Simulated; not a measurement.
## Run report: C3H6S2, geometry relaxation

C3H6S2 (1,2-dithiolane), computed with HF/3-21G, RHF.

The geometry comes from this level: PBE0-D4/def2-TZVP.

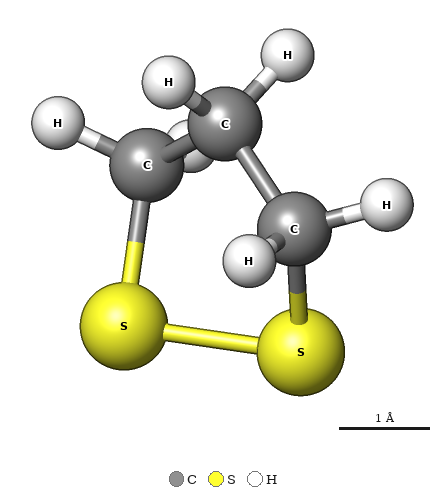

Fig. 1: The input geometry (ball-and-stick view, seen at a tilt). Bond lengths as drawn: C–C 1.54 Å, C–H 1.09 Å, C–S 1.81 Å and S–S 2.05 Å.

## Input file
```yaml
crystal:
  periodic: [false, false, false]
  atoms:
    - {symbol: C, position_ang: [-0.396550, 0.604500, 0.214440]}
    - {symbol: C, position_ang: [-0.012890, -0.551730, 1.152530]}
    - {symbol: S, position_ang: [1.365860, -1.467590, 0.422440]}
    - {symbol: S, position_ang: [0.497060, -1.377810, -1.432750]}
    - {symbol: C, position_ang: [0.126470, 0.379240, -1.213670]}
    - {symbol: H, position_ang: [0.010150, 1.545120, 0.591820]}
    - {symbol: H, position_ang: [-1.484250, 0.701350, 0.205070]}
    - {symbol: H, position_ang: [-0.849150, -1.238940, 1.286410]}
    - {symbol: H, position_ang: [0.310830, -0.198400, 2.133780]}
    - {symbol: H, position_ang: [-0.608550, 0.656870, -1.972070]}
    - {symbol: H, position_ang: [1.041010, 0.947370, -1.387980]}
basis:
  gaussian:
    orbitals: 3-21G.json
relax:
  f_tol: 0.002
hamiltonian:
  xc: hf
output: {orbitals: {seedname: orbitals}}
```

Machine: 1 thread of Arm Neoverse V1, 24 GiB of memory available, shared host.

Launch command:
```bash
dft run job.yaml --threads 1 --pin off --max-ram 3480MiB --events-out events.jsonl --progress --plain --runs-dir runs
```

## Output
```
The last accepted step is kept in runs//last_step.txt (removed where the run ends without a failure and the disk answers)
Functional definition: HF
  name "HF"
  exchange = exact_x
  correlation = 0
862 factors; integrals over basis functions are off by at most 4.7e-4 eV
mean field evaluation 1: about -24694.4696 eV, gradient 1.8e1 eV
mean field evaluation 2: about -24694.4646 eV, gradient 1.8e1 eV
mean field evaluation 4: about -24695.5903 eV, gradient 1.2e0 eV
mean field evaluation 8: about -24695.5951 eV, gradient 1.1e-2 eV
mean field -24695.59514273 eV, -907.5463822198 hartree, gradient 5.4e-5 eV, S^2 0.000000; 0 other end points of the search recorded, 0 dependent functions left out
the calculation of the forces begins
reference -24695.59514273 eV, -907.5463822198 hartree; 28, 28 occupied and 37, 37 virtual orbitals, 862 factors
relax step   1: F+E_penalty+E_count = -24695.59514273 eV  Δ(F+E_penalty+E_count) = +0.000e0 eV  max|allowed force component| = 3.763e0 eV/Å  Δτ_max = 0.0000 Å  (31 SCF iters, accepted)
these checks for a lower state are left out or cut short: starts, cluster_reference, orbital_swaps, neighbouring_geometries, increment
862 factors; integrals over basis functions are off by at most 4.8e-4 eV
mean field evaluation 16: about -24696.0732 eV, gradient 1.2e-4 eV
mean field -24696.07323108 eV, -907.5639516426 hartree, gradient 1.9e-5 eV, S^2 0.000000; 0 other end points of the search recorded, 0 dependent functions left out
the calculation of the forces begins
reference -24696.07323108 eV, -907.5639516426 hartree; 28, 28 occupied and 37, 37 virtual orbitals, 862 factors
relax step   2: F+E_penalty+E_count = -24696.07323108 eV  Δ(F+E_penalty+E_count) = -4.781e-1 eV  max|allowed force component| = 9.590e-1 eV/Å  Δτ_max = 0.1108 Å  (31 SCF iters, accepted)
these checks for a lower state are left out or cut short: starts, cluster_reference, orbital_swaps, neighbouring_geometries, increment
862 factors; integrals over basis functions are off by at most 4.9e-4 eV
mean field -24696.10353821 eV, -907.5650654091 hartree, gradient 1.8e-5 eV, S^2 0.000000; 0 other end points of the search recorded, 0 dependent functions left out
the calculation of the forces begins
reference -24696.10353821 eV, -907.5650654091 hartree; 28, 28 occupied and 37, 37 virtual orbitals, 862 factors
relax step   3: F+E_penalty+E_count = -24696.10353821 eV  Δ(F+E_penalty+E_count) = -3.031e-2 eV  max|allowed force component| = 3.411e-1 eV/Å  Δτ_max = 0.0168 Å  (27 SCF iters, accepted)
these checks for a lower state are left out or cut short: starts, cluster_reference, orbital_swaps, neighbouring_geometries, increment
862 factors; integrals over basis functions are off by at most 4.9e-4 eV
mean field evaluation 32: about -24696.1075 eV, gradient 1.9e-5 eV
mean field -24696.10754216 eV, -907.5652125514 hartree, gradient 1.9e-5 eV, S^2 0.000000; 0 other end points of the search recorded, 0 dependent functions left out
the calculation of the forces begins
reference -24696.10754216 eV, -907.5652125514 hartree; 28, 28 occupied and 37, 37 virtual orbitals, 862 factors
relax step   4: F+E_penalty+E_count = -24696.10754216 eV  Δ(F+E_penalty+E_count) = -4.004e-3 eV  max|allowed force component| = 9.642e-2 eV/Å  Δτ_max = 0.0114 Å  (27 SCF iters, accepted)
these checks for a lower state are left out or cut short: starts, cluster_reference, orbital_swaps, neighbouring_geometries, increment
862 factors; integrals over basis functions are off by at most 4.9e-4 eV
mean field -24696.10815707 eV, -907.5652351491 hartree, gradient 1.8e-5 eV, S^2 0.000000; 0 other end points of the search recorded, 0 dependent functions left out
the calculation of the forces begins
reference -24696.10815707 eV, -907.5652351491 hartree; 28, 28 occupied and 37, 37 virtual orbitals, 862 factors
relax step   5: F+E_penalty+E_count = -24696.10815707 eV  Δ(F+E_penalty+E_count) = -6.149e-4 eV  max|allowed force component| = 4.716e-2 eV/Å  Δτ_max = 0.0058 Å  (28 SCF iters, accepted)
these checks for a lower state are left out or cut short: starts, cluster_reference, orbital_swaps, neighbouring_geometries, increment
862 factors; integrals over basis functions are off by at most 4.9e-4 eV
mean field -24696.10823552 eV, -907.5652380319 hartree, gradient 1.8e-5 eV, S^2 0.000000; 0 other end points of the search recorded, 0 dependent functions left out
the calculation of the forces begins
reference -24696.10823552 eV, -907.5652380319 hartree; 28, 28 occupied and 37, 37 virtual orbitals, 862 factors
relax step   6: F+E_penalty+E_count = -24696.10823552 eV  Δ(F+E_penalty+E_count) = -7.844e-5 eV  max|allowed force component| = 1.220e-2 eV/Å  Δτ_max = 0.0067 Å  (28 SCF iters, accepted)
these checks for a lower state are left out or cut short: starts, cluster_reference, orbital_swaps, neighbouring_geometries, increment
862 factors; integrals over basis functions are off by at most 4.9e-4 eV
mean field -24696.10826519 eV, -907.5652391222 hartree, gradient 1.8e-5 eV, S^2 0.000000; 0 other end points of the search recorded, 0 dependent functions left out
the calculation of the forces begins
reference -24696.10826519 eV, -907.5652391222 hartree; 28, 28 occupied and 37, 37 virtual orbitals, 862 factors
relax step   7: F+E_penalty+E_count = -24696.10826519 eV  Δ(F+E_penalty+E_count) = -2.967e-5 eV  max|allowed force component| = 4.600e-3 eV/Å  Δτ_max = 0.0031 Å  (28 SCF iters, accepted)
these checks for a lower state are left out or cut short: starts, cluster_reference, orbital_swaps, neighbouring_geometries, increment
862 factors; integrals over basis functions are off by at most 4.9e-4 eV
mean field -24696.10826825 eV, -907.5652392348 hartree, gradient 2.8e-5 eV, S^2 0.000000; 0 other end points of the search recorded, 0 dependent functions left out
the calculation of the forces begins
reference -24696.10826825 eV, -907.5652392348 hartree; 28, 28 occupied and 37, 37 virtual orbitals, 862 factors
relax step   8: F+E_penalty+E_count = -24696.10826825 eV  Δ(F+E_penalty+E_count) = -3.064e-6 eV  max|allowed force component| = 3.881e-4 eV/Å  Δτ_max = 0.0011 Å  (19 SCF iters, accepted)
862 factors; integrals over basis functions are off by at most 4.9e-4 eV
mean field evaluation 64: about -24696.1082 eV, gradient 2.2e-1 eV
```

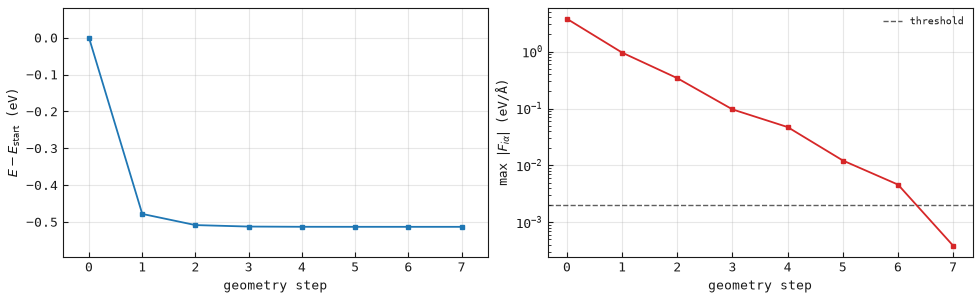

Fig. 2: Progress of the relaxation, step by step (the first geometry is step 0 here and step 1 in the log).

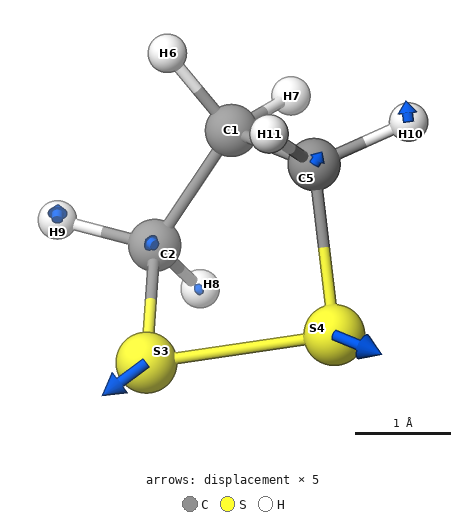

Fig. 3: The starting structure with the displacements as blue arrows, magnified 5 times (ball-and-stick view, seen at a tilt). The two geometries are laid on each other by the best rigid fit. The energy falls by 0.513 eV in 7 geometry steps. Largest force component: 3.8 eV/Å at the start, 0.00039 eV/Å at the end. The largest moves after the best rigid fit, 0.12 Å, are those of S3 and S4. By element the largest moves are S 0.12 Å, H 0.05 Å, C 0.03 Å. Distances before and after: S3–S4 2.051 → 2.254 Å, C2–S3 1.809 → 1.891 Å, C1–C2 1.538 → 1.552 Å, C1–H6 1.092 → 1.082 Å. Among the angles that change: C2–S3–S4 91.1° → 88.7°. (Atoms are counted from 1 in the order of the input.)

```
mean field -24696.10826825 eV, -907.5652392348 hartree, gradient 2.8e-5 eV, S^2 0.000000; 1 other end points of the search recorded, 0 dependent functions left out
the calculation of the forces begins
reference -24696.10826825 eV, -907.5652392348 hartree; 28, 28 occupied and 37, 37 virtual orbitals, 862 factors
Total energy: -24696.10826825 eV, -907.5652392348 hartree
Atom 0 at    -0.403052     0.613401     0.217491 Å, force     0.000010    -0.000230     0.000118 eV/Å
Atom 1 at    -0.022886    -0.540879     1.182554 Å, force    -0.000025     0.000101    -0.000307 eV/Å
Atom 2 at     1.441156    -1.521991     0.496203 Å, force    -0.000262    -0.000055    -0.000362 eV/Å
Atom 3 at     0.485015    -1.423085    -1.542640 Å, force     0.000148    -0.000003     0.000273 eV/Å
Atom 4 at     0.113564     0.404830    -1.230640 Å, force     0.000160    -0.000142     0.000217 eV/Å
Atom 5 at     0.005660     1.543561     0.589154 Å, force    -0.000230     0.000333     0.000142 eV/Å
Atom 6 at    -1.481300     0.700523     0.206491 Å, force    -0.000190     0.000079     0.000085 eV/Å
Atom 7 at    -0.833599    -1.240933     1.290525 Å, force     0.000118    -0.000137     0.000287 eV/Å
Atom 8 at     0.278319    -0.171909     2.150715 Å, force     0.000062    -0.000083     0.000268 eV/Å
Atom 9 at    -0.619179     0.701943    -1.964829 Å, force     0.000073     0.000185    -0.000388 eV/Å
Atom 10 at     1.036292     0.934518    -1.395004 Å, force     0.000136    -0.000047    -0.000332 eV/Å
Dipole moment:    -0.405089     0.619733     0.220014 e Å
```

## Trajectory as extended XYZ (Å, eV, eV/Å), 8 frames, from step=1 to step=8
```
11
Properties=species:S:1:pos:R:3:forces:R:3 step=1 energy=-24695.59514
C    -0.3966    0.6045    0.2144   -0.6724   1.0249   0.3638
C    -0.0129   -0.5517    1.1525   -1.1745   0.3251   1.5174
S     1.3659   -1.4676    0.4224    2.8640  -1.1506   2.8421
S     0.4971   -1.3778   -1.4327   -1.1662  -1.4443  -3.7628
C     0.1265    0.3792   -1.2137   -0.1985   1.7765  -0.7713
H     0.0101    1.5451    0.5918   -0.0982  -0.3430  -0.1030
H    -1.4843    0.7014    0.2051    0.3637  -0.0619  -0.0406
H    -0.8491   -1.2389    1.2864    0.3407   0.2765  -0.0980
H     0.3108   -0.1984    2.1338   -0.1785  -0.0845  -0.4218
H    -0.6086    0.6569   -1.9721    0.2771  -0.0669   0.3686
H     1.0410    0.9474   -1.3880   -0.3571  -0.2520   0.1055
11
Properties=species:S:1:pos:R:3:forces:R:3 step=2 energy=-24696.07323
C    -0.3959    0.6035    0.2141   -0.1395   0.2123   0.0751
C    -0.0074   -0.5498    1.1762   -0.8049   0.2723   0.4442
S     1.4202   -1.5158    0.5062    0.5675  -0.3664  -0.2022
S     0.4882   -1.3991   -1.5411    0.1143  -0.6760  -0.1685
C     0.1153    0.3860   -1.2343    0.0001   0.9590  -0.0060
H     0.0101    1.5365    0.5884    0.0121  -0.0675  -0.0865
H    -1.4759    0.6973    0.2040    0.0774  -0.0689   0.0382
H    -0.8383   -1.2309    1.2975    0.1500   0.0170  -0.0492
H     0.2773   -0.1734    2.1510    0.0547  -0.0233  -0.1356
H    -0.6197    0.7001   -1.9650    0.0354  -0.1148   0.0865
H     1.0260    0.9456   -1.3970   -0.0672  -0.1438   0.0039
11
Properties=species:S:1:pos:R:3:forces:R:3 step=3 energy=-24696.10354
C    -0.4017    0.6123    0.2172    0.0549  -0.0845  -0.0300
C    -0.0195   -0.5471    1.1783   -0.2249   0.1888   0.2117
S     1.4334   -1.5253    0.5027    0.1208  -0.0972  -0.1196
S     0.4913   -1.4146   -1.5466    0.0631  -0.1835   0.0213
C     0.1179    0.3979   -1.2311   -0.1219   0.3411  -0.0246
H     0.0080    1.5436    0.5855    0.0086  -0.0266   0.0188
H    -1.4802    0.6997    0.2103    0.0130  -0.0062  -0.0307
H    -0.8389   -1.2371    1.2981    0.0461  -0.0045  -0.0535
H     0.2780   -0.1720    2.1466    0.0269  -0.0236  -0.0218
H    -0.6198    0.6980   -1.9609    0.0142  -0.0390  -0.0006
H     1.0314    0.9445   -1.4000   -0.0008  -0.0647   0.0290
11
Properties=species:S:1:pos:R:3:forces:R:3 step=4 energy=-24696.10754
C    -0.4011    0.6113    0.2168   -0.0154   0.0250   0.0085
C    -0.0241   -0.5419    1.1871    0.0139  -0.0015  -0.0964
S     1.4378   -1.5258    0.4997    0.0011   0.0023  -0.0234
S     0.4905   -1.4198   -1.5453    0.0050  -0.0129   0.0162
C     0.1129    0.4075   -1.2348    0.0257  -0.0580   0.0785
H     0.0094    1.5400    0.5888   -0.0078   0.0212   0.0055
H    -1.4788    0.6990    0.2054   -0.0160   0.0146   0.0078
H    -0.8361   -1.2400    1.2957   -0.0084  -0.0030   0.0019
H     0.2782   -0.1724    2.1549   -0.0009   0.0102  -0.0180
H    -0.6221    0.7017   -1.9682   -0.0027  -0.0054   0.0200
H     1.0333    0.9404   -1.4002    0.0056   0.0074  -0.0005
11
Properties=species:S:1:pos:R:3:forces:R:3 step=5 energy=-24696.10816
C    -0.4033    0.6147    0.2181    0.0299  -0.0472  -0.0166
C    -0.0233   -0.5411    1.1824   -0.0028   0.0081  -0.0024
S     1.4406   -1.5246    0.4969   -0.0121   0.0160   0.0034
S     0.4891   -1.4232   -1.5439   -0.0097   0.0186   0.0127
C     0.1134    0.4046   -1.2306   -0.0067   0.0056   0.0039
H     0.0070    1.5436    0.5908   -0.0011   0.0050  -0.0081
H    -1.4814    0.7028    0.2061   -0.0014  -0.0010   0.0089
H    -0.8349   -1.2400    1.2903    0.0004  -0.0047   0.0033
H     0.2791   -0.1724    2.1503   -0.0039  -0.0038   0.0020
H    -0.6209    0.6987   -1.9645    0.0043   0.0041  -0.0021
H     1.0345    0.9367   -1.3958    0.0030  -0.0007  -0.0049
11
Properties=species:S:1:pos:R:3:forces:R:3 step=6 energy=-24696.10824
C    -0.4029    0.6139    0.2177   -0.0013   0.0024   0.0010
C    -0.0227   -0.5409    1.1824    0.0004   0.0088  -0.0055
S     1.4434   -1.5190    0.4965   -0.0070  -0.0037  -0.0122
S     0.4828   -1.4240   -1.5417    0.0097  -0.0009   0.0106
C     0.1131    0.4044   -1.2307   -0.0058  -0.0004   0.0085
H     0.0068    1.5439    0.5891   -0.0035  -0.0061  -0.0023
H    -1.4813    0.7016    0.2073    0.0074  -0.0001   0.0002
H    -0.8325   -1.2423    1.2875   -0.0031  -0.0021   0.0043
H     0.2760   -0.1725    2.1515    0.0006  -0.0012   0.0003
H    -0.6193    0.7025   -1.9648    0.0008  -0.0007  -0.0012
H     1.0366    0.9325   -1.3948    0.0019   0.0041  -0.0036
11
Properties=species:S:1:pos:R:3:forces:R:3 step=7 energy=-24696.10826
C    -0.4027    0.6134    0.2176    0.0002   0.0001  -0.0005
C    -0.0230   -0.5409    1.1824    0.0013  -0.0025   0.0017
S     1.4415   -1.5216    0.4965   -0.0002   0.0000   0.0001
S     0.4855   -1.4231   -1.5424   -0.0001   0.0002   0.0001
C     0.1133    0.4047   -1.2306    0.0009  -0.0009  -0.0025
H     0.0067    1.5432    0.5891    0.0007   0.0043   0.0017
H    -1.4808    0.7011    0.2070   -0.0046   0.0014  -0.0002
H    -0.8337   -1.2410    1.2896   -0.0007  -0.0019   0.0009
H     0.2773   -0.1720    2.1508    0.0012  -0.0010   0.0012
H    -0.6198    0.7015   -1.9645    0.0000  -0.0005  -0.0015
H     1.0357    0.9347   -1.3954    0.0014   0.0005  -0.0011
11
Properties=species:S:1:pos:R:3:forces:R:3 step=8 energy=-24696.10827
C    -0.4031    0.6134    0.2175    0.0000  -0.0002   0.0001
C    -0.0229   -0.5409    1.1826    0.0000   0.0001  -0.0003
S     1.4412   -1.5220    0.4962   -0.0003  -0.0001  -0.0004
S     0.4850   -1.4231   -1.5426    0.0001   0.0000   0.0003
C     0.1136    0.4048   -1.2306    0.0002  -0.0001   0.0002
H     0.0057    1.5436    0.5892   -0.0002   0.0003   0.0001
H    -1.4813    0.7005    0.2065   -0.0002   0.0001   0.0001
H    -0.8336   -1.2409    1.2905    0.0001  -0.0001   0.0003
H     0.2783   -0.1719    2.1507    0.0001  -0.0001   0.0003
H    -0.6192    0.7019   -1.9648    0.0001   0.0002  -0.0004
H     1.0363    0.9345   -1.3950    0.0001   0.0000  -0.0003
```

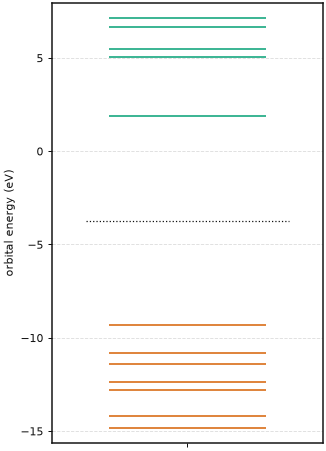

Fig. 4: Orbital energies near the frontier; the dotted line parts filled from empty levels, and levels within 0.02 eV of each other stand side by side. Highest filled −9.30 eV, lowest empty 1.87 eV, 11.17 eV apart.

## Key numbers

| quantity | value |
| --- | --- |
| outcome | converged |
| total energy | −907.565239 hartree |
| basis functions | 65 |
| largest force | 0.000 eV/Å |
| SCF solution under orbital rotations | stable |
| HOMO | −9.30 eV |
| LUMO | 1.87 eV |
| dipole moment | 3.71 D |
| wall time | 11 s |
| peak memory | 0.13 GiB |
